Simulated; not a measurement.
# λ, α²F and ρ(T) of CuPdW in the AlB2 type

How good a conductor is CuPdW in the AlB2 type when only phonons scatter, and how much computing does the answer need?

Main program and level: unnamed code; DFT LDA, scalar-relativistic, plane waves, PAW; PAW set soft_1.

The structure was built from a prototype and need not be the compound's stable phase.

## Step 1: The starting structure

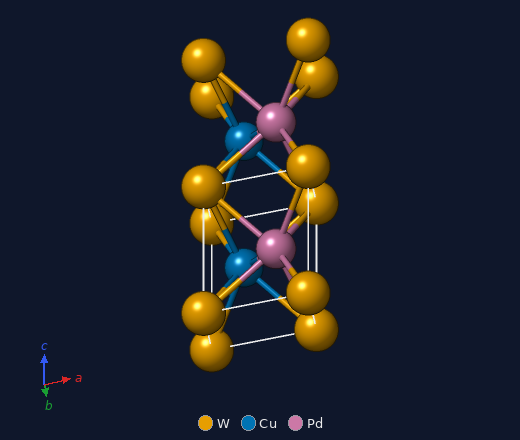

The cell as given, from a free direction (tungsten orange, copper blue, palladium pink). 1×1×2 cells are drawn. Some periodic images of atoms are drawn too.

## Step 2: Rough relaxation

Large forces or a large pressure at the start call for a first relaxation with loose thresholds.

Contents of input.yaml:

```yaml
crystal:
  lattice:
    - [3.59516, 0.0, 0.0]
    - [-1.79758, 3.1135, 0.0]
    - [0.0, 0.0, 3.77492]
  atoms:
    - { symbol: W, position: [0.0, 0.0, 0.0] }
    - { symbol: Cu, position: [0.33333333, 0.66666667, 0.5] }
    - { symbol: Pd, position: [0.66666667, 0.33333333, 0.5] }
kpoints:
  mp_grid: { grid: [6, 6, 6] }
hamiltonian:
  xc: lda
  pseudopotentials: { kind: paw, paw: { folder: soft_1 }, xc_functional: pbe }
scf:
  occupations: { method: gaussian, width: 0.1 }
output:
  forces: true
  stress: true
  eigenvalues: true
relax:
  adjacent_minimum: "off"
  f_tol: 0.05
  max_steps: 80
  cell: { stress_tol: 0.5 }
```

The run is started by

```bash
$ dft run input.yaml --threads 4 --pin off --max-ram 12288MiB --backend cpu --events-out ev --progress --plain --runs-dir out
```

Numbers of over 12 decimals in the logs are rounded to 6 here.

The log of the run:

```text
The last accepted step is kept in <dir> (removed where the run ends without a failure and the disk answers)
Engine: dft, aarch64-unknown-linux-gnu
Pseudopotentials: kind: paw
Pseudopotential: W, paw, valence charge 14, recommended cutoff 420 eV (normal), soft_1/W.paw
Pseudopotential: Cu, paw, valence charge 19, recommended cutoff 420 eV (normal), soft_1/Cu.paw
Pseudopotential: Pd, paw, valence charge 18, recommended cutoff 420 eV (normal), soft_1/Pd.paw
Functional definition: SPW92
  exchange = slater_x
  correlation = pw_c
Crystal: 3 atoms, lattice volume = 42.255 Å³
Basis set: ecut = 420 eV, 805 PW (Γ)
Bands: 31, of which v1, the nominal top of the filled ones, is band 26 counted from 1 (25 counted from 0)
Symmetry: 12 space group operations
Space group: P-6m2 (ITA 187), of the structure as read, at distance tolerance 3.5e-5 Å
k-points: 28 of 216 (time reversal used)
Non-local potential: W, projectors of the file, l = 0: 3, l = 1: 2, l = 2: 2, l = 3: 1
Non-local potential: Cu, projectors of the file, l = 0: 3, l = 1: 2, l = 2: 3, l = 3: 1
Non-local potential: Pd, projectors of the file, l = 0: 2, l = 1: 2, l = 2: 2, l = 3: 1
PAW form: soft (Blöchl's): semilocal exchange-correlation on the pseudo side does not see the compensation charge
PAW frozen core: W, regenerated for the run's functional, and the local potential with it (the file was generated under x = pbe(κ = 0.804, μ = 0.219515), c = pbe(β = 0.066725))
PAW frozen core: Cu, regenerated for the run's functional, and the local potential with it (the file was generated under x = pbe(κ = 0.804, μ = 0.219515), c = pbe(β = 0.066725))
PAW frozen core: Pd, regenerated for the run's functional, and the local potential with it (the file was generated under x = pbe(κ = 0.804, μ = 0.219515), c = pbe(β = 0.066725))
PAW one-centre angular grid: W, 590 points (default); XC on 64 Gauss nodes
PAW one-centre angular grid: Cu, 590 points (default); XC on 64 Gauss nodes
PAW one-centre angular grid: Pd, 590 points (default); XC on 64 Gauss nodes
Initial density: superposition of atomic densities (chi_scale 0.1, normalization cell, long waves kept (reshape's long-wave potential 0.00 eV rms))
Initial wavefunctions: pseudopotential atomic-orbital guess
Functional: x = slater, c = lda
SCF iter   1: F=—  HF=-23530.079087 eV  |F-HF|=—  |Δ(HF+E_count)|=         —  Δρ=2.21e-1  dr2=2.90e1  ethr=3.10e-3  ⟨swp⟩=4.1  Hψ=2817  notcnv=0
preconditioner: auto → Kerker (q_TF=auto, 2.815 Å⁻¹)  [metal: Δε(μ)=0.004 eV  Ē_g=7.052 eV  σ=0.100 eV  W_gap=0.03  n_scr=20 (ndim 8)  ℏωp=29.7 eV  f_vac=0.000  D(μ)=2.88/eV (n_scr^D=28)]
SCF iter   2: F=—  HF=-23526.973343 eV  |F-HF|=—  |Δ(HF+E_count)|=    3.11e0  Δρ=9.52e-2  dr2=5.79e0  ethr=3.10e-3  ⟨swp⟩=2.0  Hψ=1780  notcnv=0  defer=12
SCF iter   3: F=—  HF=-23526.156759 eV  |F-HF|=—  |Δ(HF+E_count)|=   8.17e-1  Δρ=4.11e-2  dr2=5.68e-1  ethr=3.10e-3  ⟨swp⟩=2.1  Hψ=1408  notcnv=0  defer=12
SCF iter   4: F=—  HF=-23526.065071 eV  |F-HF|=—  |Δ(HF+E_count)|=   9.17e-2  Δρ=1.19e-2  dr2=8.29e-2  ethr=1.11e-3  ⟨swp⟩=2.1  Hψ=1429  notcnv=0  defer=12
SCF iter   5: F=—  HF=-23526.045889 eV  |F-HF|=—  |Δ(HF+E_count)|=   1.92e-2  Δρ=3.68e-3  dr2=7.05e-3  ethr=1.63e-4  ⟨swp⟩=2.2  Hψ=1414  notcnv=0  defer=12
SCF iter   6: F=—  HF=-23526.044051 eV  |F-HF|=—  |Δ(HF+E_count)|=   1.84e-3  Δρ=9.40e-4  dr2=4.88e-4  ethr=1.38e-5  ⟨swp⟩=2.6  Hψ=1381  notcnv=0  defer=12
SCF iter   7: F=—  HF=-23526.043935 eV  |F-HF|=—  |Δ(HF+E_count)|=   1.17e-4  Δρ=3.05e-4  dr2=4.67e-5  ethr=9.57e-7  ⟨swp⟩=2.1  Hψ=1185  notcnv=0  defer=12
SCF iter   8: F=—  HF=-23526.043932 eV  |F-HF|=—  |Δ(HF+E_count)|=   2.16e-6  Δρ=9.77e-5  dr2=3.99e-6  ethr=9.16e-8  ⟨swp⟩=2.0  Hψ=1210  notcnv=0  defer=12
SCF iter   9: F=—  HF=-23526.043935 eV  |F-HF|=—  |Δ(HF+E_count)|=   2.08e-6  Δρ=3.35e-5  dr2=4.44e-7  ethr=7.82e-9  ⟨swp⟩=2.0  Hψ=1179  notcnv=0  defer=12
SCF iter  10: F=—  HF=-23526.043935 eV  |F-HF|=—  |Δ(HF+E_count)|=   6.60e-9  Δρ=1.11e-5  dr2=5.86e-8  ethr=1.96e-10  ⟨swp⟩=6.4  Hψ=3252  notcnv=0
SCF iter  11: F=-23526.043935 eV  HF=-23526.043935 eV  |F-HF|=1.15e-8  |Δ(HF+E_count)|=   1.75e-8  Δρ=3.97e-6  dr2=7.21e-9  ethr=1.15e-10  ⟨swp⟩=3.9  Hψ=2539  notcnv=0
SCF 1 converged in 11 iterations: F = -23526.043935 eV  dr2 = 7.21e-9
  greatest PAW one-centre occupation: 1.000 electrons in one spin orbital (limit 2), on the Cu atom at site 1 (counted from 0), in its partial waves of l = 0
relax step   1: F+E_penalty+E_count = -23526.04393451 eV  Δ(F+E_penalty+E_count) = +0.000e0 eV  max|allowed force component| = 3.639e-16 eV/Å  Δτ_max = 0.0000 Å  P = +28.191 GPa  Ω = 42.255 Å³  (11 SCF iters, dr2 threshold 1.00e-7 eV, accepted)
Crystal: 3 atoms, lattice volume = 44.812 Å³
Basis set: ecut = 420 eV, 877 PW (Γ)
Initial density: handed on by an earlier stage of this run
Initial wavefunctions: those handed on with the density
iter 1 solved again at ethr=1.43e-4 eV; its pass at ethr=3.10e-3 eV (dr2=7.30e-2 eV) is discarded
SCF iter   1: F=—  HF=-23527.189678 eV  |F-HF|=—  |Δ(HF+E_count)|=         —  Δρ=1.15e-2  dr2=7.38e-2  ethr=1.43e-4  ⟨swp⟩=1.0  Hψ=4633  notcnv=0
preconditioner: auto → Kerker (q_TF=auto, 2.788 Å⁻¹)  [metal: Δε(μ)=0.006 eV  Ē_g=6.581 eV  σ=0.100 eV  W_gap=0.04  n_scr=20 (ndim 8)  ℏωp=28.8 eV  f_vac=0.000  D(μ)=7.32/eV (n_scr^D=132)]
SCF iter   2: F=—  HF=-23527.178368 eV  |F-HF|=—  |Δ(HF+E_count)|=   1.13e-2  Δρ=5.96e-3  dr2=2.02e-2  ethr=1.43e-4  ⟨swp⟩=1.0  Hψ=868  notcnv=0
SCF iter   3: F=—  HF=-23527.174805 eV  |F-HF|=—  |Δ(HF+E_count)|=   3.56e-3  Δρ=1.79e-3  dr2=1.09e-3  ethr=3.96e-5  ⟨swp⟩=2.2  Hψ=1380  notcnv=0
SCF iter   4: F=—  HF=-23527.174621 eV  |F-HF|=—  |Δ(HF+E_count)|=   1.84e-4  Δρ=7.48e-4  dr2=1.38e-4  ethr=2.14e-6  ⟨swp⟩=2.0  Hψ=1084  notcnv=0
SCF iter   5: F=—  HF=-23527.174594 eV  |F-HF|=—  |Δ(HF+E_count)|=   2.72e-5  Δρ=1.98e-4  dr2=1.83e-5  ethr=2.71e-7  ⟨swp⟩=2.0  Hψ=1574  notcnv=0
SCF iter   6: F=—  HF=-23527.174593 eV  |F-HF|=—  |Δ(HF+E_count)|=   1.22e-6  Δρ=8.73e-5  dr2=4.98e-6  ethr=3.59e-8  ⟨swp⟩=2.0  Hψ=1191  notcnv=0
SCF iter   7: F=—  HF=-23527.174591 eV  |F-HF|=—  |Δ(HF+E_count)|=   1.69e-6  Δρ=2.81e-5  dr2=3.71e-7  ethr=9.77e-9  ⟨swp⟩=2.0  Hψ=1212  notcnv=0
SCF iter   8: F=-23527.174591 eV  HF=-23527.174591 eV  |F-HF|=6.84e-8  |Δ(HF+E_count)|=   2.95e-8  Δρ=1.07e-5  dr2=6.05e-8  ethr=5.88e-10  ⟨swp⟩=4.1  Hψ=2777  notcnv=0
SCF 2 converged in 8 iterations: F = -23527.174591 eV  dr2 = 6.05e-8
[...]
relax step   6: F+E_penalty+E_count = -23530.03408471 eV  Δ(F+E_penalty+E_count) = -7.034e-1 eV  max|allowed force component| = 9.252e-18 eV/Å  Δτ_max = 0.0000 Å  P = -0.555 GPa  Ω = 40.961 Å³  energy of the carried Pulay correction = +1.893e-4 eV  (8 SCF iters, dr2 threshold 3.00e-7 eV, accepted)
relax step   7: F+E_penalty+E_count = -23530.58294466 eV  Δ(F+E_penalty+E_count) = -5.489e-1 eV  max|allowed force component| = 6.630e-17 eV/Å  Δτ_max = 0.0000 Å  P = +4.298 GPa  Ω = 39.502 Å³  energy of the carried Pulay correction = +8.549e-4 eV  (6 SCF iters, dr2 threshold 3.00e-7 eV, accepted)
relax step   8: F+E_penalty+E_count = -23530.78098597 eV  Δ(F+E_penalty+E_count) = -1.980e-1 eV  max|allowed force component| = 3.778e-17 eV/Å  Δτ_max = 0.0000 Å  P = -7.922 GPa  Ω = 40.729 Å³  energy of the carried Pulay correction = +1.240e-4 eV  (6 SCF iters, dr2 threshold 3.00e-7 eV, accepted)
relax step   9: F+E_penalty+E_count = -23530.81321740 eV  Δ(F+E_penalty+E_count) = -3.223e-2 eV  max|allowed force component| = 7.401e-17 eV/Å  Δτ_max = 0.0000 Å  P = +0.880 GPa  Ω = 39.551 Å³  energy of the carried Pulay correction = +7.446e-4 eV  (6 SCF iters, dr2 threshold 3.00e-7 eV, accepted)
relax step  10: F+E_penalty+E_count = -23530.81346739 eV  Δ(F+E_penalty+E_count) = -2.500e-4 eV  max|allowed force component| = 7.401e-17 eV/Å  Δτ_max = 0.0000 Å  P = -0.001 GPa  Ω = 39.665 Å³  energy of the carried Pulay correction = +6.852e-4 eV  (6 SCF iters, dr2 threshold 3.00e-7 eV, accepted)
relax step  11: F+E_penalty+E_count = -23530.88149766 eV  Δ(F+E_penalty+E_count) = -6.803e-2 eV  max|allowed force component| = 7.324e-17 eV/Å  Δτ_max = 0.0000 Å  P = +2.767 GPa  Ω = 39.665 Å³  stress off target by 4.12e0 GPa  SCF on the basis re-selected at this cell (its energy is not comparable with the rows above)  (6 SCF iters)
relax step  12: F+E_penalty+E_count = -23530.88778358 eV  Δ(F+E_penalty+E_count) = -6.286e-3 eV  max|allowed force component| = 3.778e-17 eV/Å  Δτ_max = 0.0000 Å  P = +0.484 GPa  Ω = 40.001 Å³  energy of the carried Pulay correction = -1.440e-4 eV  (6 SCF iters, dr2 threshold 3.00e-7 eV, accepted)
relax step  13: F+E_penalty+E_count = -23530.88789859 eV  Δ(F+E_penalty+E_count) = -1.150e-4 eV  max|allowed force component| = 8.943e-17 eV/Å  Δτ_max = 0.0000 Å  P = +0.039 GPa  Ω = 40.068 Å³  energy of the carried Pulay correction = -1.722e-4 eV  (6 SCF iters, dr2 threshold 3.00e-7 eV, accepted)
iter 1 solved again at ethr=3.08e-8 eV; its pass at ethr=3.10e-3 eV (dr2=1.57e-5 eV) is discarded
SCF iter   1: F=—  HF=-23530.888016 eV  |F-HF|=—  |Δ(HF+E_count)|=         —  Δρ=6.14e-4  dr2=3.15e-6  ethr=3.08e-8  ⟨swp⟩=3.0  Hψ=5314  notcnv=0
preconditioner: auto → none  [insulator: Δε(μ)=0.239 eV  Ē_g=7.527 eV  σ=0.100 eV  W_gap=0.81  n_scr=8 (ndim 8)  ℏωp=30.5 eV  f_vac=0.000  D(μ)=0.28/eV (n_scr^D=0)  ε∞_Penn≈17.4]
SCF iter   2: F=—  HF=-23530.888066 eV  |F-HF|=—  |Δ(HF+E_count)|=   4.99e-5  Δρ=3.07e-4  dr2=7.91e-7  ethr=6.18e-9  ⟨swp⟩=1.0  Hψ=868  notcnv=0
SCF iter   3: F=—  HF=-23530.888082 eV  |F-HF|=—  |Δ(HF+E_count)|=   1.65e-5  Δρ=5.57e-6  dr2=6.32e-9  ethr=1.55e-9  ⟨swp⟩=1.0  Hψ=868  notcnv=0
iter 4 did not close the SCF: its close was put off for the readings that it lacked (scf_convergence_deferred on its scf_iter line)
SCF iter   4: F=-23530.888082 eV  HF=-23530.888082 eV  |F-HF|=2.18e-11  |Δ(HF+E_count)|=   1.35e-9  Δρ=5.09e-7  dr2=8.08e-12  ethr=1.24e-11  ⟨swp⟩=2.1  Hψ=1194  notcnv=0
iter 5 did not close the SCF: its close was put off for the readings that it lacked (scf_convergence_deferred on its scf_iter line)
SCF iter   5: F=-23530.888082 eV  HF=-23530.888082 eV  |F-HF|=1.46e-11  |Δ(HF+E_count)|=  2.91e-11  Δρ=1.18e-7  dr2=6.42e-13  ethr=1.00e-12  ⟨swp⟩=1.0  Hψ=868  notcnv=0
iter 6 did not close the SCF: its close was put off for the readings that it lacked (scf_convergence_deferred on its scf_iter line)
SCF iter   6: F=-23530.888082 eV  HF=-23530.888082 eV  |F-HF|=3.64e-12  |Δ(HF+E_count)|=  3.64e-12  Δρ=1.87e-8  dr2=1.23e-13  ethr=1.00e-12  ⟨swp⟩=1.0  Hψ=868  notcnv=0
iter 7 did not close the SCF: its close was put off for the readings that it lacked (scf_convergence_deferred on its scf_iter line)
SCF iter   7: F=-23530.888082 eV  HF=-23530.888082 eV  |F-HF|=3.64e-12  |Δ(HF+E_count)|=  3.64e-12  Δρ=2.57e-9  dr2=1.07e-15  ethr=1.00e-12  ⟨swp⟩=1.0  Hψ=868  notcnv=0
SCF iter   8: F=-23530.888082 eV  HF=-23530.888082 eV  |F-HF|=0.00e0  |Δ(HF+E_count)|=    0.00e0  Δρ=4.57e-10  dr2=5.02e-17  ethr=1.00e-12  ⟨swp⟩=1.0  Hψ=1848  notcnv=0
SCF 14 converged in 8 iterations: F = -23530.888082 eV  dr2 = 5.02e-17
relax step  14: F+E_penalty+E_count = -23530.88808210 eV  Δ(F+E_penalty+E_count) = -1.835e-4 eV  max|allowed force component| = 8.327e-17 eV/Å  Δτ_max = 0.0000 Å  P = +0.038 GPa  Ω = 40.068 Å³  stress off target by 5.51e-2 GPa  SCF on the basis re-selected at this cell (its energy is not comparable with the rows above)  (8 SCF iters)
basis re-selected at this cell: Δ(F+E_penalty+E_count) = -1.835e-4 eV, ΔP = -0.001 GPa vs the last step (what re-selecting the basis moved, of the pressure what is left beyond the Pulay correction that the steps carried, after the strain that the cell walked since its last selection, with what the two solves' SCF thresholds leave and, on support functions, any second-order correction that the steps lacked; it is no m [...]
SCF converged after 8 iterations
Free energy (F): -23530.888082 eV
Harris-Foulkes:  -23530.888082 eV  (|F-HF|=0.00e0)
Internal energy: -23530.886659 eV  (E = F + TS)
E sigma→0 (E₀):  -23530.887371 eV
Entropy (-TS):   -0.001423 eV (-0.474 meV/atom)
Fermi energy:    21.169827 eV
--- Per-component energies (eV) ---
  E_band       = -519.900078
  E_kinetic    = 1136.591201
  E_local      = -7038.182488  (includes V_loc(G=0)·N_el)
  E_nonlocal   = 1243.508600
  E_hartree    = 2984.118818
  E_xc         = -475.553228
  E_vxc        = -499.768968  (∫ρ·V_xc dr)
  E_paw        = -13748.240629  (= ΣΔE_a)
  E_vpaw       = -1330.287273  (= ΣTr[D̂ρ^β])
  E_aug_tail   = 0.001213  (compensation charges beyond the density's cutoff)
  E_ewald      = -7634.543791
  E_core_change = 1.413645  (= ΣΔE_core)
  E_smearing   = -0.001423  (= −TS)
  E_closure    = 0.000000  (closes the sum)
  Σ components = -23530.888082   (vs F -23530.888082, Δ=0.00e0)
--- Forces (eV/Å), atoms counted from 1 ---
  atom   1  W      0.00000000    -0.00000000     0.00000000
  atom   2  Cu    -0.00000000     0.00000000     0.00000000
  atom   3  Pd     0.00000000     0.00000000    -0.00000000
  max |Σ_I F_I| component: 3.04e-18 eV/Å
--- Stress (GPa, compression-positive) ---
        0.055141      -0.000000       0.000000
       -0.000000       0.055141       0.000000
        0.000000       0.000000       0.002801
  P = ⅓ Tr σ = 0.0377 GPa (0.377 kbar)
--- Band table (eV; the first three rows and the last of 28) ---
  k-point 0: bands = [... 22 lower, 18.9108, 18.9108, 19.0222, 19.0222, 24.4568, 24.4568, 26.9013, 27.8353, ... 1 higher]
  k-point 1: bands = [... 22 lower, 18.5098, 19.4710, 20.3260, 20.3260, 23.1025, 23.1025, 27.1448, 29.5405, ... 1 higher]
  k-point 2: bands = [... 22 lower, 18.9962, 21.6925, 21.6925, 22.2513, 22.2513, 22.5421, 27.4890, 27.9291, ... 1 higher]
  k-point 27: bands = [... 22 lower, 19.6876, 19.9391, 20.5048, 21.3520, 23.2378, 24.1482, 25.7016, 26.1200, ... 1 higher]
--- Relaxed structure (12 steps of the walk, 12 accepted, 2 SCFs on fresh bases) ---
  F+E_penalty+E_count = -23530.88808210 eV   max|allowed force component| = 8.327e-17 eV/Å   (the final SCF, on the basis selected at the relaxed cell)
  cell:  # Å, volume = 40.0680 Å³
    - [4.238313, 0, 0.0]
    - [-2.119156, 3.670486, 0.0]
    - [0.0, 0.0, 2.575614]
  atoms:
    - { symbol: W, position: [0, 0, 0.0] }
    - { symbol: Cu, position: [0.333333, 0.666667, 0.5] }
    - { symbol: Pd, position: [0.666667, 0.333333, 0.5] }
```

Run time: 18 s. Hardware: 4 threads of Arm Neoverse V1, shared host; peak memory 0.39 GiB.

Relaxation path:

```tsv
step	energy less that of the first step (eV)	largest force component (eV/Å)	pressure (GPa)	volume (Å³)
1	0.0000	0.0000	28.19	42.25
2	-1.1307	0.0000	4.29	44.81
3	-1.8461	0.0000	-0.30	44.44
4	-2.5595	0.0000	-2.18	43.54
5	-3.2868	0.0000	-2.45	42.36
6	-3.9901	0.0000	-0.55	40.96
7	-4.5390	0.0000	4.30	39.50
8	-4.7371	0.0000	-7.92	40.73
9	-4.7693	0.0000	0.88	39.55
10	-4.7695	0.0000	0.00	39.66
11*	-4.8376	0.0000	2.77	39.66
12	-4.8438	0.0000	0.48	40.00
13	-4.8440	0.0000	0.04	40.07
14*	-4.8441	0.0000	0.04	40.07
```

Relaxation steps marked * repeat the geometry before them on a plane-wave basis chosen anew for their cell, so energy and pressure can jump there.

The run keeps the 12 symmetry operations that it works with, so distortions that break them were not tested.

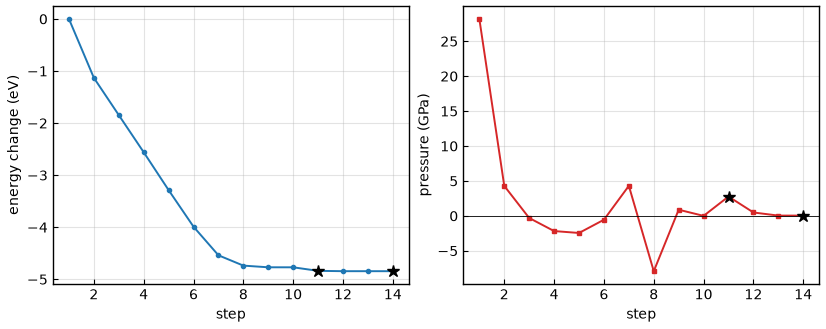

Energy and pressure along the relaxation. Stars mark steps on a basis chosen anew.

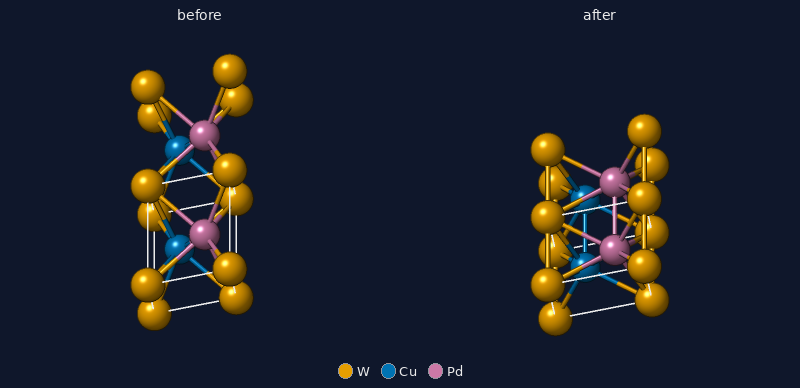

Before and after, at one scale.

```tsv
cell as run	before	after	change
a (Å)	3.595	4.238	+17.9 %
b (Å)	3.595	4.238	+17.9 %
c (Å)	3.775	2.576	-31.8 %
volume (Å³/atom)	14.08	13.36	-5.2 %
```

Final coordinates:

```xyz
3
Lattice="4.2383 0.0000 0.0000 -2.1192 3.6705 0.0000 0.0000 0.0000 2.5756" Properties=species:S:1:pos:R:3 pbc="T T T"
W     0.0000    0.0000    0.0000
Cu    0.0000    2.4470    1.2878
Pd    2.1192    1.2235    1.2878
```

Numbers from this step:

| Property | Result |
| --- | --- |
| pressure | 0.03769 GPa |
| volume per atom | 13.36 Å³/atom |
| metallic on mesh | yes |
| gap on the k-mesh | 0 eV |

The largest force is now zero by symmetry and the largest stress component 0.055 GPa.

## Step 3: Relaxing cell and atoms

Lattice constant and positions set the bands and the force constants, so the cell is relaxed first.

input.yaml, the sections that differ from step 2:

```yaml
crystal:
  lattice:
    - [4.2383125021, 0.0, 0.0]
    - [-2.1191562511, 3.670486296, 0.0]
    - [0.0, 0.0, 2.575614416]
  atoms:
    - { symbol: W, position: [0.0, 0.0, 0.0] }
    - { symbol: Cu, position: [0.3333333333, 0.6666666667, 0.5] }
    - { symbol: Pd, position: [0.6666666667, 0.3333333333, 0.5] }
kpoints:
  mp_grid: { grid: [9, 9, 12] }
relax:
  adjacent_minimum: "off"
  f_tol: 0.005
  max_steps: 80
  cell: { stress_tol: 0.05 }
# hamiltonian, scf, output: as in step 2
```

The log of the run:

```text
[the first part of the log is left out]
  E_paw        = -13748.019379  (= ΣΔE_a)
  E_vpaw       = -1329.900636  (= ΣTr[D̂ρ^β])
  E_aug_tail   = 0.001160  (compensation charges beyond the density's cutoff)
  E_ewald      = -7625.634607
  E_core_change = 1.413645  (= ΣΔE_core)
  E_smearing   = -0.008670  (= −TS)
  E_closure    = -0.000000  (closes the sum)
  Σ components = -23530.791943   (vs F -23530.791943, Δ=0.00e0)
[...]
--- Stress (GPa, compression-positive) ---
        0.004027      -0.000000       0.000000
       -0.000000       0.004027       0.000000
        0.000000       0.000000      -0.006091
  P = ⅓ Tr σ = 0.0007 GPa (0.007 kbar)
--- Band table (eV; the first three rows and the last of 84) ---
[...]
--- Relaxed structure (4 steps of the walk, 4 accepted, 1 SCFs on fresh bases) ---
[...]
cell:  # Å, volume = 40.1952 Å³
    - [4.229386, 2.8806741816212916e-11, 0.0]
    - [-2.114693, 3.662756, 0.0]
    - [0.0, 0.0, 2.594712]
  atoms:
    - { symbol: W, position: [0, 0, 0.0] }
    - { symbol: Cu, position: [0.333333, 0.666667, 0.500000] }
    - { symbol: Pd, position: [0.666667, 0.333333, 0.500000] }
```

It took 16 s on 4 threads; peak memory 0.47 GiB.

The steps of the relaxation:

```tsv
step	energy less that of the first step (eV)	largest force component (eV/Å)	pressure (GPa)	volume (Å³)
1	0.0000	0.0000	1.04	40.07
2	-0.0031	0.0000	-0.90	40.33
3	-0.0036	0.0000	0.22	40.16
4	-0.0036	0.0000	0.00	40.20
5	-0.0036	0.0000	0.00	40.20
```

The log counts 1 steps on a newly chosen plane-wave basis, not all of them marked here; energy and pressure can jump at such steps.

```tsv
conventional cell, symmetrised	before	after	change
a (Å)	4.238	4.229	-0.2 %
b (Å)	4.238	4.229	-0.2 %
c (Å)	2.576	2.595	+0.7 %
volume (Å³/atom)	13.36	13.40	+0.3 %
```

Final coordinates:

```xyz
3
Lattice="4.2294 0.0000 0.0000 -2.1147 3.6628 0.0000 0.0000 0.0000 2.5947" Properties=species:S:1:pos:R:3 pbc="T T T"
W     0.0000    0.0000    0.0000
Cu    0.0000    2.4418    1.2974
Pd    2.1147    1.2209    1.2974
```

Numbers from this step:

| Quantity | Value |
| --- | --- |
| pressure | 6.54e-4 GPa |
| volume per atom | 13.40 Å³/atom |

The largest force is now zero by symmetry and the largest stress component 0.0061 GPa.

(Continued in part 2 of 4.)

[Logs are printed without paths, hosts, clocks, repeated set-up lines and the standing remarks that a program may print on its own settings, such as how far it seeks lower states.]

[Hosts, paths, dates, database ids (printed as entryN), source tags and the programs' standing remarks are cut or masked in the printed files.]
